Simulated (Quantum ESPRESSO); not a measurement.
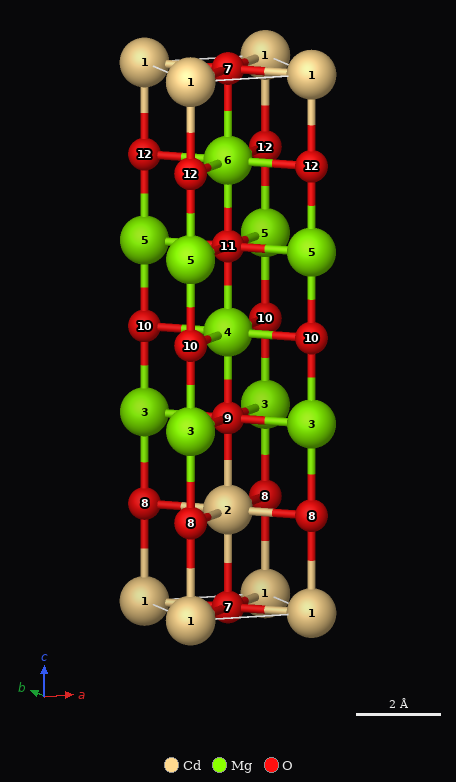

Fig. 1: The structure as given in the input (ball-and-stick view of the cell of the calculation, seen slightly off an axis; atoms are numbered from 1 in the order of the input).

# Relaxation of cell and atoms of Mg₂CdO₃ (part 1 of 2)

The run: relaxation of cell and atoms of Mg₂CdO₃ (12 atoms in the cell). Method and program: Kohn-Sham DFT of a periodic cell, PBEsol, GBRV 1.5 PBEsol, no spin polarisation (Quantum ESPRESSO 7.5).

**Input**
```
&CONTROL
  calculation = 'vc-relax'
  prefix = 'pwscf'
  outdir = './tmp'
  pseudo_dir = './pseudo'
  tprnfor = .true.
  tstress = .true.
  disk_io = 'low'
  nstep = 40
  forc_conv_thr = 0.0004
  etot_conv_thr = 1d-05
/
&SYSTEM
  ibrav = 0
  nat = 12
  ntyp = 3
  ecutwfc = 45
  ecutrho = 360
  nbnd = 64
  occupations = 'smearing'
  smearing = 'fd'
  degauss = 0.00367493
/
&ELECTRONS
  conv_thr = 2.4d-09
  electron_maxstep = 120
  mixing_beta = 0.5
/
&IONS
  ion_dynamics = 'bfgs'
/
&CELL
  cell_dynamics = 'bfgs'
  press = 0
  press_conv_thr = 0.3
/
ATOMIC_SPECIES
Cd   112.4140 cd_pbesol_v1.uspp.F.UPF
Mg    24.3050 mg_pbesol_v1.4.uspp.F.UPF
O     15.9990 o_pbesol_v1.2.uspp.F.UPF
CELL_PARAMETERS angstrom
   3.0917065496    0.0000000000    0.0000000000
   0.0000000000    3.0917065496    0.0000000000
   0.0000000000    0.0000000000   13.0400000000
ATOMIC_POSITIONS crystal
Cd     0.0000000000    0.0000000000    0.0000000000
Cd     0.5000000000    0.5000000000    0.1809816000
Mg     0.0000000000    0.0000000000    0.3512269900
Mg     0.5000000000    0.5000000000    0.5107362000
Mg     0.0000000000    0.0000000000    0.6702454000
Mg     0.5000000000    0.5000000000    0.8297546000
O      0.5000000000    0.5000000000    0.0000000000
O      0.0000000000    0.0000000000    0.1809816000
O      0.5000000000    0.5000000000    0.3512269900
O      0.0000000000    0.0000000000    0.5107362000
O      0.5000000000    0.5000000000    0.6702454000
O      0.0000000000    0.0000000000    0.8297546000
K_POINTS automatic
6 6 2 0 0 0
```

Run as:
```bash
OMP_NUM_THREADS=1 mpirun -n 4 pw.x -nk 2 -in pw.in > pw.out
```

**The program's output**
```
This program is part of the open-source Quantum ESPRESSO suite
     for quantum simulation of materials; please cite
         "P. Giannozzi et al., J. Phys.:Condens. Matter 21 395502 (2009);
         "P. Giannozzi et al., J. Phys.:Condens. Matter 29 465901 (2017);
         "P. Giannozzi et al., J. Chem. Phys. 152 154105 (2020);
          URL
     in publications or presentations arising from this work. More details at

     Message from routine setup:
     using ibrav=0 with symmetry is DISCOURAGED, use correct ibrav instead

     K-points division:     npool     =       2
     Subspace diagonalization in iterative solution of the eigenvalue problem:
     a serial algorithm will be used

     --------------------
     sticks:   dense  smooth     PW     G-vecs:    dense   smooth      PW
     Min         486     244     72                48550    17206    2946
     Max         487     245     73                48563    17211    2953
     Sum         973     489    145                97113    34417    5899

     Using Slab Decomposition

     bravais-lattice index     =            0
     lattice parameter (alat)  =       5.8425  a.u.
     unit-cell volume          =     841.1447 (a.u.)^3
     number of atoms/cell      =           12
     number of atomic types    =            3
     number of electrons       =       100.00
     number of Kohn-Sham states=           64
     kinetic-energy cutoff     =      45.0000  Ry
     charge density cutoff     =     360.0000  Ry
     scf convergence threshold =      2.4E-09
     mixing beta               =       0.5000
     number of iterations used =            8  plain     mixing
     energy convergence thresh.=      1.0E-05
     force convergence thresh. =      4.0E-04
     press convergence thresh. =      3.0E-01
     Exchange-correlation= SLA  PW   PSX  PSC
                           (   1   4  10   8   0   0   0)
     nstep                     =           40

     celldm(1)=   5.842479  celldm(2)=   0.000000  celldm(3)=   0.000000
     celldm(4)=   0.000000  celldm(5)=   0.000000  celldm(6)=   0.000000

     crystal axes: (cart. coord. in units of alat)
               a(1) = (   1.000000   0.000000   0.000000 )
               a(2) = (   0.000000   1.000000   0.000000 )
               a(3) = (   0.000000   0.000000   4.217735 )

     reciprocal axes: (cart. coord. in units 2 pi/alat)
               b(1) = (  1.000000  0.000000  0.000000 )
               b(2) = (  0.000000  1.000000  0.000000 )
               b(3) = (  0.000000  0.000000  0.237094 )

     PseudoPot. # 1 for Cd read from file:
     cd_pbesol_v1.uspp.F.UPF
     Pseudo is Ultrasoft + core correction, Zval = 12.0
     Generated by new atomic code, or converted to UPF format
     Using radial grid of  889 points,  6 beta functions with:
                l(1) =   0
                l(2) =   0
                l(3) =   1
                l(4) =   1
                l(5) =   2
                l(6) =   2
     Q(r) pseudized with  6 coefficients,  rinner =    1.000   1.000   1.000
                                                       1.000   1.000

     PseudoPot. # 2 for Mg read from file:
     mg_pbesol_v1.4.uspp.F.UPF
     Pseudo is Ultrasoft, Zval = 10.0
     Generated by new atomic code, or converted to UPF format
     Using radial grid of  821 points,  7 beta functions with:
                l(1) =   0
                l(2) =   0
                l(3) =   0
                l(4) =   1
                l(5) =   1
                l(6) =   2
                l(7) =   2
     Q(r) pseudized with  8 coefficients,  rinner =    1.200   1.200   1.200
                                                       1.200   1.200

     PseudoPot. # 3 for O  read from file:
     o_pbesol_v1.2.uspp.F.UPF
     Pseudo is Ultrasoft + core correction, Zval =  6.0
     Generated by new atomic code, or converted to UPF format
     Using radial grid of  737 points,  5 beta functions with:
                l(1) =   0
                l(2) =   0
                l(3) =   1
                l(4) =   1
                l(5) =   2
     Q(r) pseudized with  8 coefficients,  rinner =    0.900   0.900   0.900
                                                       0.900   0.900

     atomic species   valence    mass     pseudopotential
     Cd               12.00   112.41400     Cd( 1.00)
     Mg               10.00    24.30500     Mg( 1.00)
     O                 6.00    15.99900     O ( 1.00)

      8 Sym. Ops. (no inversion) found

   Cartesian axes

     site n.     atom                  positions (alat units)
         1        Cd     tau(   1) = (   0.0000000   0.0000000   0.0000000  )
         2        Cd     tau(   2) = (   0.5000000   0.5000000   0.7633325  )
         3        Mg     tau(   3) = (   0.0000000   0.0000000   1.4813825  )
         4        Mg     tau(   4) = (   0.5000000   0.5000000   2.1541501  )
         5        Mg     tau(   5) = (   0.0000000   0.0000000   2.8269177  )
         6        Mg     tau(   6) = (   0.5000000   0.5000000   3.4996853  )
         7        O      tau(   7) = (   0.5000000   0.5000000   0.0000000  )
         8        O      tau(   8) = (   0.0000000   0.0000000   0.7633325  )
         9        O      tau(   9) = (   0.5000000   0.5000000   1.4813825  )
        10        O      tau(  10) = (   0.0000000   0.0000000   2.1541501  )
        11        O      tau(  11) = (   0.5000000   0.5000000   2.8269177  )
        12        O      tau(  12) = (   0.0000000   0.0000000   3.4996853  )

     number of k points=    20  Fermi-Dirac smearing, width (Ry)=  0.0037
                       cart. coord. in units 2pi/alat
        k(    1) = (   0.0000000   0.0000000   0.0000000), wk =   0.0277778
        k(    2) = (   0.0000000   0.0000000  -0.1185470), wk =   0.0277778
        k(    3) = (   0.0000000   0.1666667   0.0000000), wk =   0.1111111
        k(    4) = (   0.0000000   0.1666667  -0.1185470), wk =   0.1111111
        k(    5) = (   0.0000000   0.3333333   0.0000000), wk =   0.1111111
        k(    6) = (   0.0000000   0.3333333  -0.1185470), wk =   0.1111111
        k(    7) = (   0.0000000  -0.5000000   0.0000000), wk =   0.0555556
        k(    8) = (   0.0000000  -0.5000000  -0.1185470), wk =   0.0555556
        k(    9) = (   0.1666667   0.1666667   0.0000000), wk =   0.1111111
        k(   10) = (   0.1666667   0.1666667  -0.1185470), wk =   0.1111111
        k(   11) = (   0.1666667   0.3333333   0.0000000), wk =   0.2222222
        k(   12) = (   0.1666667   0.3333333  -0.1185470), wk =   0.2222222
        k(   13) = (   0.1666667  -0.5000000   0.0000000), wk =   0.1111111
        k(   14) = (   0.1666667  -0.5000000  -0.1185470), wk =   0.1111111
        k(   15) = (   0.3333333   0.3333333   0.0000000), wk =   0.1111111
        k(   16) = (   0.3333333   0.3333333  -0.1185470), wk =   0.1111111
        k(   17) = (   0.3333333  -0.5000000   0.0000000), wk =   0.1111111
        k(   18) = (   0.3333333  -0.5000000  -0.1185470), wk =   0.1111111
        k(   19) = (  -0.5000000  -0.5000000   0.0000000), wk =   0.0277778
        k(   20) = (  -0.5000000  -0.5000000  -0.1185470), wk =   0.0277778

     Dense  grid:    97113 G-vectors     FFT dimensions: (  36,  36, 150)

     Smooth grid:    34417 G-vectors     FFT dimensions: (  25,  25, 108)

     Check: negative core charge=   -0.000001

     Initial potential from superposition of free atoms

     starting charge      97.7990, renormalised to     100.0000

     negative rho (up, down):  4.428E-02 0.000E+00
     Starting wfcs are   62 randomized atomic wfcs +    2 random wfcs

     Self-consistent Calculation

     iteration #  1     ecut=    45.00 Ry     beta= 0.50
     Davidson diagonalization with overlap
     ethr =  1.00E-02,  avg # of iterations =  5.3

     negative rho (up, down):  4.396E-02 0.000E+00

     total energy              =    -923.17689797 Ry
     estimated scf accuracy    <       1.97508259 Ry

     iteration #  2     ecut=    45.00 Ry     beta= 0.50
     Davidson diagonalization with overlap
     ethr =  1.98E-03,  avg # of iterations =  5.0

     negative rho (up, down):  4.466E-02 0.000E+00

     total energy              =    -923.66868602 Ry
     estimated scf accuracy    <       0.55376472 Ry

     iteration #  3     ecut=    45.00 Ry     beta= 0.50
     Davidson diagonalization with overlap
     ethr =  5.54E-04,  avg # of iterations =  3.5

     negative rho (up, down):  4.486E-02 0.000E+00

     total energy              =    -923.76175611 Ry
     estimated scf accuracy    <       0.04962165 Ry

     iteration #  4     ecut=    45.00 Ry     beta= 0.50
     Davidson diagonalization with overlap
     ethr =  4.96E-05,  avg # of iterations =  4.6

     negative rho (up, down):  4.505E-02 0.000E+00

     total energy              =    -923.76851224 Ry
     estimated scf accuracy    <       0.01873221 Ry

     iteration #  5     ecut=    45.00 Ry     beta= 0.50
     Davidson diagonalization with overlap
     ethr =  1.87E-05,  avg # of iterations =  4.0

     negative rho (up, down):  4.516E-02 0.000E+00

     total energy              =    -923.77090720 Ry
     estimated scf accuracy    <       0.00071083 Ry

     iteration #  6     ecut=    45.00 Ry     beta= 0.50
     Davidson diagonalization with overlap
     ethr =  7.11E-07,  avg # of iterations =  5.1

     negative rho (up, down):  4.521E-02 0.000E+00

     total energy              =    -923.77107932 Ry
     estimated scf accuracy    <       0.00017854 Ry

     iteration #  7     ecut=    45.00 Ry     beta= 0.50
     Davidson diagonalization with overlap
     ethr =  1.79E-07,  avg # of iterations =  2.3

     negative rho (up, down):  4.525E-02 0.000E+00

     total energy              =    -923.77111198 Ry
     estimated scf accuracy    <       0.00000939 Ry

     iteration #  8     ecut=    45.00 Ry     beta= 0.50
     Davidson diagonalization with overlap
     ethr =  9.39E-09,  avg # of iterations =  3.2

     negative rho (up, down):  4.528E-02 0.000E+00

     total energy              =    -923.77111383 Ry
     estimated scf accuracy    <       0.00000120 Ry

     iteration #  9     ecut=    45.00 Ry     beta= 0.50
     Davidson diagonalization with overlap
     ethr =  1.20E-09,  avg # of iterations =  3.0

     negative rho (up, down):  4.528E-02 0.000E+00

     total energy              =    -923.77111405 Ry
     estimated scf accuracy    <       0.00000030 Ry

     iteration # 10     ecut=    45.00 Ry     beta= 0.50
     Davidson diagonalization with overlap
     ethr =  2.96E-10,  avg # of iterations =  2.2

     negative rho (up, down):  4.528E-02 0.000E+00

     total energy              =    -923.77111412 Ry
     estimated scf accuracy    <          7.8E-09 Ry

[... 121 further cycles ...]
     iteration #  5     ecut=    45.00 Ry     beta= 0.50
     Davidson diagonalization with overlap
     ethr =  1.49E-05,  avg # of iterations =  3.4

     negative rho (up, down):  4.517E-02 0.000E+00

     total energy              =    -923.79466814 Ry
     estimated scf accuracy    <       0.00121049 Ry

     iteration #  6     ecut=    45.00 Ry     beta= 0.50
     Davidson diagonalization with overlap
     ethr =  1.21E-06,  avg # of iterations =  3.2

     negative rho (up, down):  4.519E-02 0.000E+00

     total energy              =    -923.79492066 Ry
     estimated scf accuracy    <       0.00025988 Ry

     iteration #  7     ecut=    45.00 Ry     beta= 0.50
     Davidson diagonalization with overlap
     ethr =  2.60E-07,  avg # of iterations =  2.0

     negative rho (up, down):  4.519E-02 0.000E+00

     total energy              =    -923.79496337 Ry
     estimated scf accuracy    <       0.00000906 Ry

     iteration #  8     ecut=    45.00 Ry     beta= 0.50
     Davidson diagonalization with overlap
     ethr =  9.06E-09,  avg # of iterations =  5.0

     negative rho (up, down):  4.520E-02 0.000E+00

     total energy              =    -923.79496615 Ry
     estimated scf accuracy    <       0.00000164 Ry

     iteration #  9     ecut=    45.00 Ry     beta= 0.50
     Davidson diagonalization with overlap
     ethr =  1.64E-09,  avg # of iterations =  2.9

     negative rho (up, down):  4.519E-02 0.000E+00

     total energy              =    -923.79496643 Ry
     estimated scf accuracy    <       0.00000033 Ry

     iteration # 10     ecut=    45.00 Ry     beta= 0.50
     Davidson diagonalization with overlap
     ethr =  3.31E-10,  avg # of iterations =  2.0

     negative rho (up, down):  4.519E-02 0.000E+00

     total energy              =    -923.79496647 Ry
     estimated scf accuracy    <       0.00000003 Ry

     iteration # 11     ecut=    45.00 Ry     beta= 0.50
     Davidson diagonalization with overlap
     ethr =  2.83E-11,  avg # of iterations =  3.6

     negative rho (up, down):  4.519E-02 0.000E+00

     total energy              =    -923.79496647 Ry
     estimated scf accuracy    <       0.00000002 Ry

     iteration # 12     ecut=    45.00 Ry     beta= 0.50
     Davidson diagonalization with overlap
     ethr =  1.68E-11,  avg # of iterations =  2.0

     negative rho (up, down):  4.519E-02 0.000E+00

     total energy              =    -923.79496648 Ry
     estimated scf accuracy    <          1.8E-09 Ry

     iteration # 13     ecut=    45.00 Ry     beta= 0.50
     Davidson diagonalization with overlap
     ethr =  1.82E-12,  avg # of iterations =  4.5

     negative rho (up, down):  4.519E-02 0.000E+00

     total energy              =    -923.79496648 Ry
     estimated scf accuracy    <          5.1E-11 Ry

     iteration # 14     ecut=    45.00 Ry     beta= 0.50
     Davidson diagonalization with overlap
     ethr =  1.00E-13,  avg # of iterations =  4.0

     negative rho (up, down):  4.519E-02 0.000E+00

     End of self-consistent calculation

          k = 0.0000 0.0000 0.0000 (  4421 PWs)   bands (ev):

   -64.1438 -64.1437 -63.8143 -63.8093 -31.1114 -31.1113 -31.1039 -31.1039
   -31.1039 -31.1039 -30.7915 -30.7915 -30.7843 -30.7771 -30.7771 -30.7548
    -9.0570  -8.8126  -8.3343  -7.9479  -7.4924  -7.1457   1.3890   1.6129
     2.0622   2.1001   2.1812   2.1812   2.4603   2.4989   2.4989   2.5680
     3.9399   4.9745   5.4998   6.2551   6.2551   6.3971   6.4715   6.6196
     6.6196   6.9954   6.9954   7.3641   7.3641   7.8101   7.8466   7.8466
     8.2255   8.2255   9.9008  12.2091  13.1235  14.6913  15.7784  16.9907
    17.0370  17.7723  17.9333  19.4402  20.3414  21.2314  21.5328  21.8353

          k = 0.0000 0.0000-0.1167 (  4422 PWs)   bands (ev):

   -64.1438 -64.1437 -63.8143 -63.8093 -31.1113 -31.1113 -31.1040 -31.1040
   -31.1039 -31.1039 -30.7915 -30.7915 -30.7843 -30.7771 -30.7771 -30.7548
    -9.0529  -8.8220  -8.3241  -7.9521  -7.4949  -7.1439   1.3890   1.6129
     2.0619   2.1017   2.1812   2.1812   2.4603   2.4989   2.4989   2.5679
     3.9399   4.9299   5.6990   5.9169   6.2570   6.2570   6.6134   6.6134
     7.0010   7.0010   7.1327   7.3658   7.3658   7.3776   7.8411   7.8411
     8.2281   8.2281  10.1292  11.8376  13.5503  14.4458  15.8477  16.9906
    17.0500  17.6912  17.9340  19.4438  20.2873  21.3150  22.2099  22.2746

          k = 0.0000 0.1645 0.0000 (  4489 PWs)   bands (ev):

   -64.1434 -64.1434 -63.8137 -63.8093 -31.1109 -31.1108 -31.1103 -31.1103
   -31.1032 -31.1032 -30.7983 -30.7913 -30.7899 -30.7774 -30.7748 -30.7547
    -8.8942  -8.6747  -8.1858  -7.8405  -7.4338  -7.1360   1.3900   1.5697
     1.7854   1.9216   1.9831   2.0643   2.2239   2.2473   2.3152   2.5595
     4.5510   4.8102   4.8647   5.3035   5.8289   6.2403   6.8137   6.9289
     6.9970   7.0961   7.1627   7.1918   7.4717   7.5107   7.8607   7.9400
     8.0123   8.1654  10.8226  12.9464  13.7934  15.1843  15.9178  17.1082
    17.7950  18.0262  18.3498  18.9482  19.5553  20.4060  20.7656  21.0807

          k = 0.0000 0.1645-0.1167 (  4488 PWs)   bands (ev):
```

Timing: the PBEsol cell relaxation behind this (12 atoms in its input) took 8.8 min (wall time) on 4 MPI ranks of Arm Neoverse V2. The host was shared with other jobs.
